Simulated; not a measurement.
# 1T-SiS2 monolayer in a perpendicular field, part 2 of 2

Aim: how the 1T-SiS2 monolayer screens a field along its normal, and what the field does to its bands. A positive field points along +c.

Plane-wave DFT, PBE-D3(BJ), built-in PAW (set soft_1); PAW set soft_1.

So far. Step 2 (Relaxing the slab): The lattice constant a goes from 3.300 to 3.272 Å.

**3. Atoms held, field 0**

A sawtooth potential applies the field, turning back in the middle of the vacuum. With the dipole correction the typed value is the field outside the slab. The induced dipole is small, so the SCF threshold is tight.

The cell differs from the one that the last finished run ended in (c 34.589 → 20.650 Å).

File input.yaml:

```yaml
crystal:
  lattice:
    - [3.272008372, 0.0, 0.0]
    - [-1.636004186, 2.8336423715, 0.0]
    - [0.0, 0.0, 20.6500907399]
  atoms:
    - { symbol: S, position: [0.6666666667, 0.3333333333, 0.435833436] }
    - { symbol: Si, position: [0.0, 0.0, 0.5] }
    - { symbol: S, position: [0.3333333333, 0.6666666667, 0.564166564] }
kpoints:
  mp_grid: { grid: [18, 18, 1] }
  band_path:
    path: [[0, 0, 0], [0.5, 0, 0], [0.33333333, 0.33333333, 0], [0, 0, 0]]
    npoints: 16
hamiltonian:
  xc: pbe
  dispersion: d3bj
  pseudopotentials: { kind: paw, paw: { folder: soft_1 } }
scf:
  occupations: { method: fermi_dirac, width: 0.02585 }
  convergence: { dr2_threshold: 1.0e-10 }
efield:
  axis: 3
  dipole_correction: true
  ramp_position: 0.97
  ramp_width: 0.06
  amplitude: 0
output:
  dos: { projected: true, e_range: [-6, 5] }
  write_potential: true
  write_density: true
  volumetric_format: npy
  elf: true
```

Run with:

```console
$ dft run input.yaml --threads 2 --pin off --max-ram 3072MiB --backend cpu --events-out ev --progress --plain --runs-dir out
```

Numbers of over 12 decimals in the logs are rounded to 6 here.

The program printed:

```text
[...]
Crystal: 3 atoms, lattice volume = 191.461 Å³
Basis set: ecut = 420 eV, 3813 PW (Γ)
Bands: 12, of which v1, the nominal top of the filled ones, is band 8 counted from 1 (7 counted from 0)
Symmetry: 6 space group operations
k-points: 37 of 324 (time reversal used)
[...]
SCF iter   1: F=—  HF=-2442.641595 eV  |F-HF|=—  |Δ(HF+E_count)|=         —  Δρ=2.34e-2  dr2=1.02e0  ethr=3.10e-3  p=0.000 e·Å  D=1.25e-14 V/Å  ΔV_dip=-0.00 eV  dr2_dipole=1.57e-8  V_vac-E_F(+/−)=6.62/6.62 eV  ⟨swp⟩=11.9  Hψ=4983  notcnv=0
efield: sawtooth ramp at fractional position 0.9700 (set: `efield.ramp_position`, or a place that a band, a saddle search or an elastic batch's reference lends), width 0.0600; the density the first Hamiltonian is built on has a dipole p = 0.000 e·Å; the dipole correction subtracts the counter field D = 1.25e-14 V/Å, which shifts the + side's vacuum level by -0.00 eV against the − side's; the planar-averaged density in the ramp window peaks in size at 7.1e-8 e/Å³
[...]
SCF iter   2: F=—  HF=-2442.366851 eV  |F-HF|=—  |Δ(HF+E_count)|=   2.75e-1  Δρ=9.54e-3  dr2=9.26e-2  ethr=3.10e-3  p=-0.000 e·Å  D=-8.61e-5 V/Å  ΔV_dip=0.00 eV  dr2_dipole=2.56e-7  V_vac-E_F(+/−)=5.73/5.73 eV  ⟨swp⟩=3.1  Hψ=1173  notcnv=0
[...]
SCF iter  11: F=-2442.361122 eV  HF=-2442.361122 eV  |F-HF|=4.18e-11  |Δ(HF+E_count)|=  1.57e-10  Δρ=1.82e-7  dr2=7.84e-11  ethr=1.00e-12  p=-0.000 e·Å  D=-6.84e-7 V/Å  ΔV_dip=0.00 eV  dr2_dipole=7.64e-14  V_vac-E_F(+/−)=5.69/5.69 eV  ⟨swp⟩=3.4  Hψ=1990  notcnv=0
SCF 1 converged in 11 iterations: F = -2442.361122 eV  dr2 = 7.84e-11
[...]
NSCF: frozen V_eff on 49 k-points
efield: sawtooth ramp at fractional position 0.9700 (kept from the solve that this one continues, or follows in the run), width 0.0600; the density the first Hamiltonian is built on has a dipole p = -0.000 e·Å; the dipole correction subtracts the counter field D = -6.84e-7 V/Å, which shifts the + side's vacuum level by +0.00 eV against the − side's; the planar-averaged density in the ramp window peaks in size at 1.0e-7 e/Å³
[...]
SCF converged after 11 iterations
Free energy (F): -2442.361122 eV
[...]
Internal energy: -2442.361122 eV  (E = F + TS)
E sigma→0 (E₀):  -2442.361122 eV
Fermi energy:    -2.124505 eV
Dipole field:    D = -0.000000 V/Å  (p = -0.000000 e·Å, saw-weighted, corrected)
Work function:   Φ+ = 5.6900 eV   Φ− = 5.6900 eV
Levels:          The Fermi level and band energies are counted from a zero that moves with the ramp; work functions are not
[...]
--- Band table (eV; the first three rows and the last of 37) ---
  k-point 0: bands = [... 4 lower, -3.2625, -3.2625, -3.1893, -3.1893, 1.1815, 1.8074, 2.4116, 2.4116]
  k-point 1: bands = [... 4 lower, -3.8063, -3.5970, -3.2162, -2.9583, 1.3583, 2.0350, 2.3819, 2.5047]
  k-point 2: bands = [... 4 lower, -4.0157, -3.9756, -3.6896, -2.8328, 1.3459, 2.3091, 2.7747, 2.8756]
  k-point 36: bands = [... 4 lower, -7.7363, -7.2698, -3.9499, -3.9499, 0.3013, 3.6690, 3.6690, 5.0274]
```

Wall time 7.5 s (2 threads of Arm Neoverse V2, shared host); peak memory 0.41 GiB; 15 s of CPU time.

This step gave:

| Item | Value |
| --- | --- |
| gap on the k-mesh | 1.386 eV |
| dipole along the normal | -3.21e-7 e·Å |
| gap along the path | 1.376 eV |
| smallest direct gap along the path | 2.010 eV |
| ionisation energy, upper face | 6.389 eV |
| electron affinity, upper face | 5.013 eV |
| gap, the smaller of path and mesh | 1.376 eV |

Running mean over a fixed 2.7 Å (it still follows the layers) of the planar mean; the ramp of the sawtooth is left out. Electron's electrostatic potential energy less the Fermi level against z:

```tsv
z (Å)	electron's electrostatic potential energy less the Fermi level (eV)
4	5.69
6	5.66
8	0.354
10	-8.12
12	-2.88
14	5.43
16	5.69
```

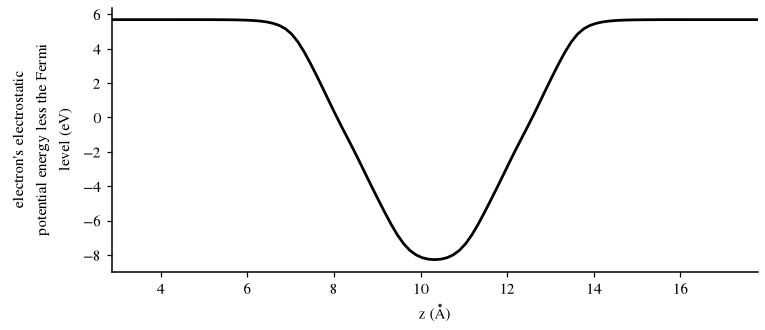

Electron's electrostatic potential energy less the Fermi level against z.

The density of states has structure finer than the step of the table below, so its rows give means over 0.5 eV, whole bins alone (the curve runs from -6 to 2.66 eV). Peaks (eV: height): -3.49: 4.70, -1.64: 8.14, -1.29: 8.89, 2.44: 4.11.

The density of states by energy, zero at the Fermi level of the run, which the smearing sets inside the gap; means over each step:

```tsv
energy (eV)	density of states (states/eV a cell)
-5.5	0.933
-5.0	1.03
-4.5	1.37
-4.0	1.61
-3.5	2.24
-3.0	0.896
-2.5	1.25
-2.0	2.55
-1.5	4.08
-1.0	1.58
-0.5	0.0410
0.0	0
0.5	0.0206
1.0	0.432
1.5	0.531
2.0	0.709
```

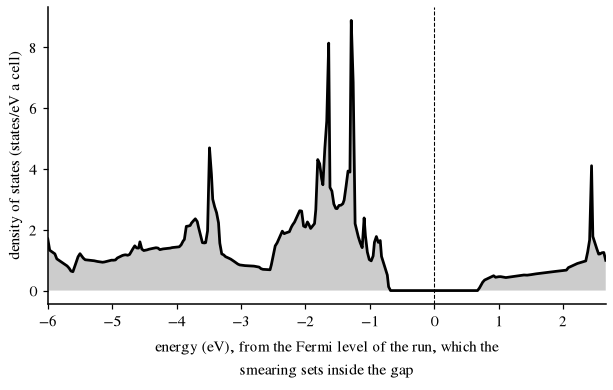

Density of states against energy.

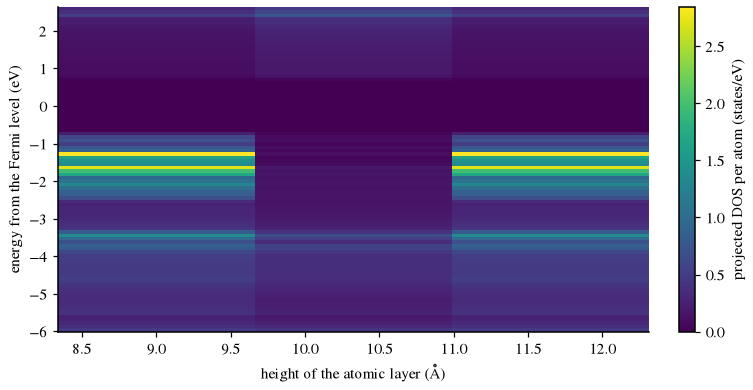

Projected DOS per atom over height of the atomic layer and energy from the Fermi level. Layers: S Si S from below.

Electronic bands along the path, in eV, zero at the Fermi level of the run, which the smearing sets inside the gap:

```tsv
point	band 5	band 6	band 7	band 8	band 9	band 10	band 11	band 12
Γ	-1.14	-1.14	-1.06	-1.06	3.31	3.93	4.54	4.54
M	-3.70	-3.32	-1.82	-1.33	0.68	4.42	4.56	5.78
K	-5.61	-5.15	-1.83	-1.83	2.43	5.79	5.79	7.15
Γ	-1.14	-1.14	-1.06	-1.06	3.31	3.93	4.54	4.54
```

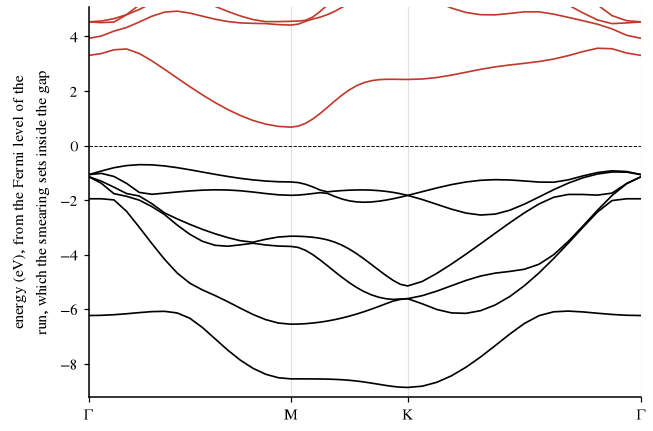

Electronic bands along the path; lines of filled and empty bands in two colours.

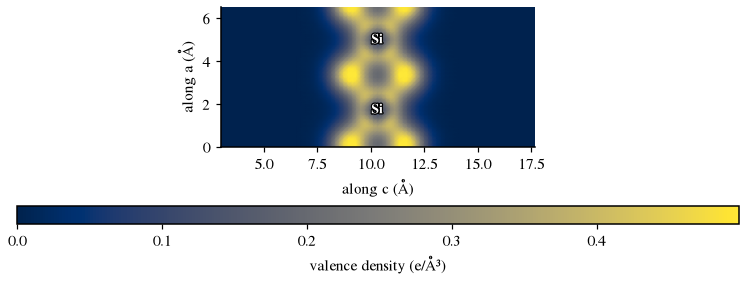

Valence density in the ca plane at fractional y = 0.000, with atoms of Si within 0.2 Å of it. It is the smooth field of the valence electrons, not physical close to the nuclei. The map starts off the cell's origin, so that atoms lie inside it. The far vacuum is left out of the map.

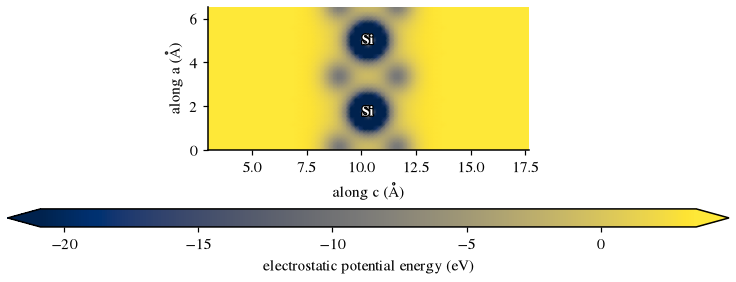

Electrostatic potential energy in the ca plane at fractional y = 0.000, with atoms of Si within 0.2 Å of it. With pseudopotentials it is smooth inside the atoms' cores, unlike the true potential. The map starts off the cell's origin, so that atoms lie inside it. The far vacuum is left out of the map.

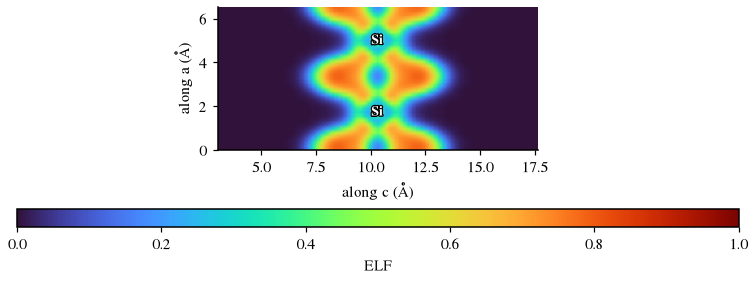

ELF in the ca plane at fractional y = 0.000, with atoms of Si within 0.2 Å of it. It is the smooth field of the valence electrons, not physical close to the nuclei. The map starts off the cell's origin, so that atoms lie inside it. The far vacuum is left out of the map.

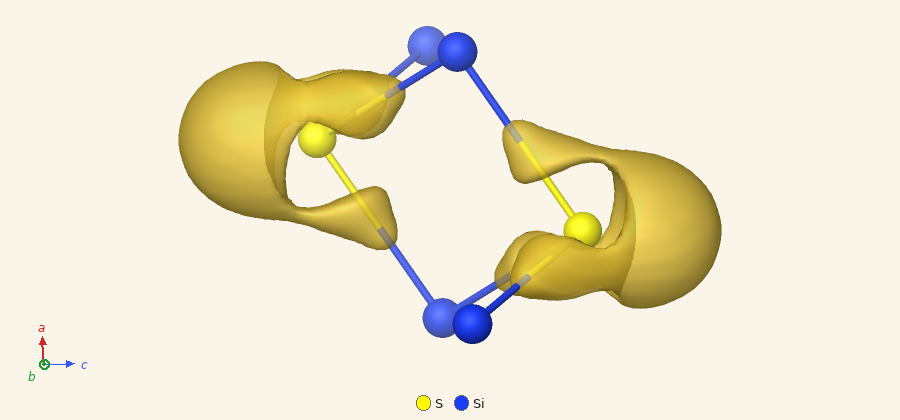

Surface of ELF = 0.85.

The gap is 1.38 eV, with the valence edge 6.39 eV and the conduction edge 5.01 eV under the upper vacuum level.

**4. Single point, field 0.1 V/Å**

Edit input.yaml of step 3 so:

```diff
@@ -24,7 +24,6 @@
   dipole_correction: true
-  ramp_position: 0.97
-  ramp_width: 0.06
-  amplitude: 0
+  ramp_position: 0.9395
+  ramp_width: 0.1211
+  amplitude: 0.1
 output:
-  dos: { projected: true, e_range: [-6, 5] }
   write_potential: true
@@ -32,2 +31 @@
   volumetric_format: npy
-  elf: true
```

The program printed:

```text
[...]
Crystal: 3 atoms, lattice volume = 191.461 Å³
Basis set: ecut = 420 eV, 3813 PW (Γ)
Bands: 12, of which v1, the nominal top of the filled ones, is band 8 counted from 1 (7 counted from 0)
Symmetry: 6 space group operations
k-points: 37 of 324 (time reversal used)
[...]
--- Band table (eV; the first three rows and the last of 37) ---
  k-point 0: bands = [... 4 lower, -3.2640, -3.2640, -3.1888, -3.1888, 1.1797, 1.8070, 2.4111, 2.4111]
  k-point 1: bands = [... 4 lower, -3.8068, -3.5976, -3.2165, -2.9587, 1.3566, 2.0343, 2.3753, 2.5043]
  k-point 2: bands = [... 4 lower, -4.0163, -3.9761, -3.6900, -2.8332, 1.3453, 2.3006, 2.7742, 2.8509]
  k-point 36: bands = [... 4 lower, -7.7343, -7.2702, -3.9583, -3.9425, 0.3008, 3.6570, 3.6796, 5.0266]
[key lines of the parts left out:]
SCF converged after 11 iterations
Free energy (F): -2442.362297 eV
Fermi energy:    -2.124969 eV
Dipole field:    D = 0.022221 V/Å  (p = 0.023511 e·Å, saw-weighted, corrected)
```

It took 7.4 s on 2 threads; peak memory 0.38 GiB; 15 s of CPU time.

The dipole is 0.0235 e·Å, and the gap 1.376 eV.

**5. Single point, field -0.1 V/Å**

Edit input.yaml of step 4 so:

```diff
@@ -26,3 +26,3 @@
   ramp_width: 0.1211
-  amplitude: 0.1
+  amplitude: -0.1
 output:
```

The program printed:

```text
[...]
Crystal: 3 atoms, lattice volume = 191.461 Å³
Basis set: ecut = 420 eV, 3813 PW (Γ)
Bands: 12, of which v1, the nominal top of the filled ones, is band 8 counted from 1 (7 counted from 0)
Symmetry: 6 space group operations
k-points: 37 of 324 (time reversal used)
[...]
--- Band table (eV; the first three rows and the last of 37) ---
  k-point 0: bands = [... 4 lower, -3.2638, -3.2638, -3.1886, -3.1886, 1.1799, 1.8071, 2.4113, 2.4113]
  k-point 1: bands = [... 4 lower, -3.8067, -3.5974, -3.2164, -2.9585, 1.3568, 2.0344, 2.3755, 2.5044]
  k-point 2: bands = [... 4 lower, -4.0161, -3.9759, -3.6899, -2.8330, 1.3455, 2.3008, 2.7744, 2.8511]
  k-point 36: bands = [... 4 lower, -7.7342, -7.2701, -3.9581, -3.9423, 0.3010, 3.6572, 3.6798, 5.0268]
[key lines of the parts left out:]
SCF converged after 11 iterations
Free energy (F): -2442.362297 eV
Fermi energy:    -2.124809 eV
Dipole field:    D = -0.022222 V/Å  (p = -0.023513 e·Å, saw-weighted, corrected)
```

Run time: 7.3 s. Hardware: 2 threads; peak memory 0.38 GiB.

The dipole is -0.0235 e·Å, and the gap 1.376 eV.

**6. Response, atoms held**

This step: plane-wave DFT, PBE-D3(BJ), built-in PAW (set soft_1); response to a field along the normal, atoms held; PAW set soft_1.

The dipoles give the slope, and the difference of two potentials shows where the field is screened.

This step gave:

- equivalent conductor thickness p/(ε₀AE): 4.589 Å
- distance between the outer atoms: 2.650 Å

The dipole of the cell by applied field:

```tsv
applied field (V/Å)	dipole of the cell (e·Å)
-0.1000	-0.0235
0.0000	-3.2e-7
0.1000	0.0235
```

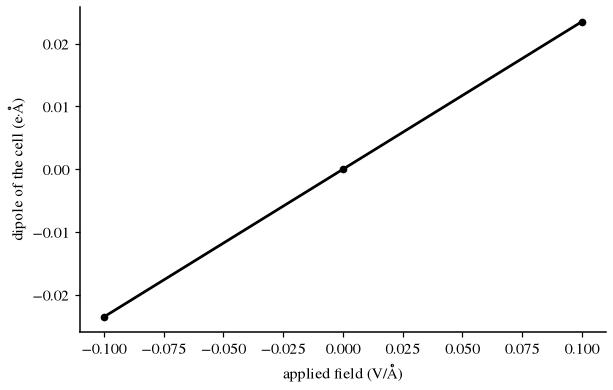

Dipole of the cell against applied field.

Local field over the applied field, running mean. From the potentials at -0.1 and 0.1 V/Å; running mean over 2.5 Å. The local field over applied field by z:

```tsv
z (Å)	local field over applied field
5	0.997
6	0.973
7	0.823
8	0.490
9	0.182
10	0.0770
11	0.101
12	0.266
13	0.616
14	0.901
15	0.987
16	0.999
```

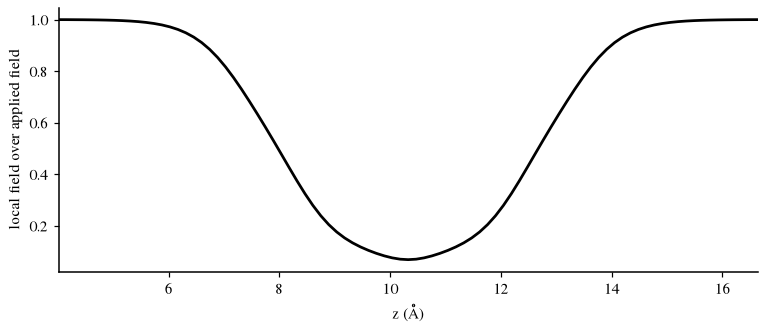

Local field over applied field, plotted against z.

Electrons, planar mean, per unit field. The induced electron density by z:

```tsv
z (Å)	induced electron density (e/Å³ per V/Å)
5	1.1e-5
6	1.2e-4
7	9.9e-4
8	0.00364
9	0.00121
10	-0.00172
11	9.9e-4
12	-0.00148
13	-0.00284
14	-5.0e-4
15	-5.4e-5
16	-4.6e-6
```

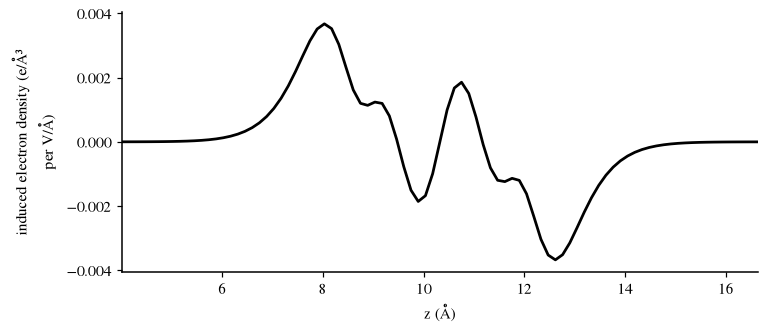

Induced electron density, plotted against z.

The smaller of the gaps on the path and on the k-mesh, counted as 0 under 0.03 eV. The gap stays at 1.38 eV for applied field from -0.1 to 0.1 V/Å.

By hand: between -0.1 and 0.1 V/Å the dipole changes by 0.04702 e·Å, a slope of 0.2351 e·Å²/V. A perfect conductor of thickness t has p = ε₀AEt, so t = 180.95 × 0.2351 / 9.272 = 4.59 Å (e/ε₀ = 180.95 V·Å, A in Å²).

The induced dipole is that of a conductor 4.59 Å thick.

**7. Summary of results**

```yaml
gap_without_field: 1.38 eV
ionisation_energy_upper_face: 6.39 eV
electron_affinity_upper_face: 5.01 eV
equivalent_conductor_thickness_atoms_held: 4.59 Å
```

In words: The induced dipole equals that of a perfect conductor 4.59 Å thick, while the outer atoms lie 2.65 Å apart; an out-of-plane ε follows only once a thickness t is chosen, by 1 − 1/ε = 4.59 Å / t. The gap stays within 0.01 eV of 1.38 eV over the fields run, up to 0.1 V/Å in size. Semilocal functionals give gaps that are too small, and excitons are not included.

[Logs are printed without paths, hosts, clocks, repeated set-up lines and the standing remarks that a program may print on its own settings, such as how far it seeks lower states.]

[Hosts, paths, dates, database ids (printed as entryN), source tags and the programs' standing remarks are cut or masked in the printed files.]

[Maps of the electrostatic potential energy from the program leave out the sawtooth potential of an applied field or a dipole correction, so their vacuum need not be flat; planar profiles and work functions include it.]
